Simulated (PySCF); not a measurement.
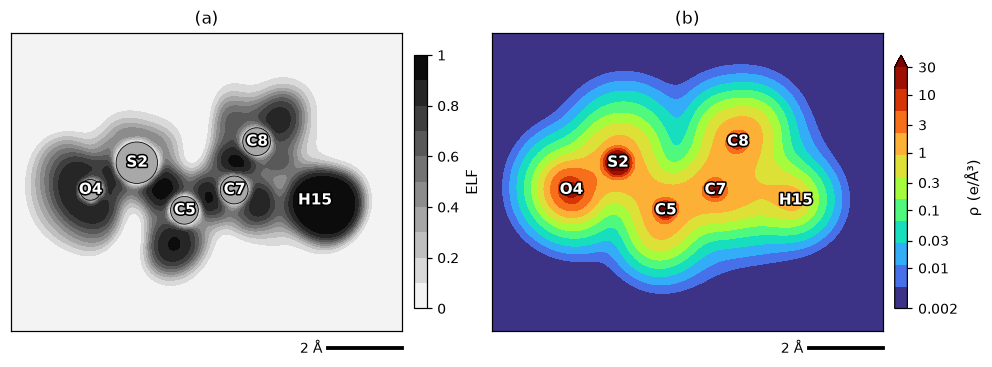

*C5H7O3S (charge −1). (a) ELF; (b) electron density on the plane of atoms O4, S2 and C5. Grey discs cover the atomic cores in the ELF map.*

Geometry: GFN2-xTB.

Computed with PySCF 2.14.0, PBE0/def2-SVPD, SCF density, gas phase.

```csv
atom,x (Å),y (Å),z (Å)
O,1.8132,1.1149,1.4157
S,2.0108,0.6180,0.0548
O,1.6433,1.5761,-0.9843
O,3.3136,-0.0122,-0.1533
C,0.8057,-0.7469,-0.0964
C,-0.0378,-0.7219,-1.3412
C,-0.5816,-0.2841,-0.0380
C,-1.2489,0.9079,0.5200
C,-1.7861,-0.4809,0.8018
H,1.1309,-1.6703,0.3577
H,0.2252,0.0484,-2.0528
H,-0.3820,-1.6556,-1.7742
H,-0.7224,1.4301,1.3039
H,-1.8133,1.5488,-0.1436
H,-2.7125,-0.7746,0.3220
H,-1.6659,-0.8888,1.7964
```

What does the map show?

Answer. Atoms in the plane: S, O, C and H.
S–O (1.46 Å): ρ is about 2.2 e/Å³ halfway; the ELF peaks at about 0.85 between the atoms: a short, strongly polar bond.
C–C (1.46 Å): ρ at the midpoint is about 1.7 e/Å³; the ELF peaks at about 0.90 between the atoms: localised, covalent bonding.
C–S (1.83 Å): ρ is about 1.3 e/Å³ halfway; the ELF peaks at about 0.95 between the atoms (localised, covalent bonding).
C–C (1.48 Å): the density is about 1.7 e/Å³ at the midpoint; the ELF peaks at about 0.90 between the atoms (a shared electron pair).
The ELF also peaks beside O4, away from the bonds: lone-pair regions.

Run time: the TDDFT PBE0/def2-SVPD run behind this (16 atoms in its input) needed 71 s of wall time on one thread of Arm Neoverse V1, with a peak memory of 0.99 GiB. The host was shared, so the time is rough.
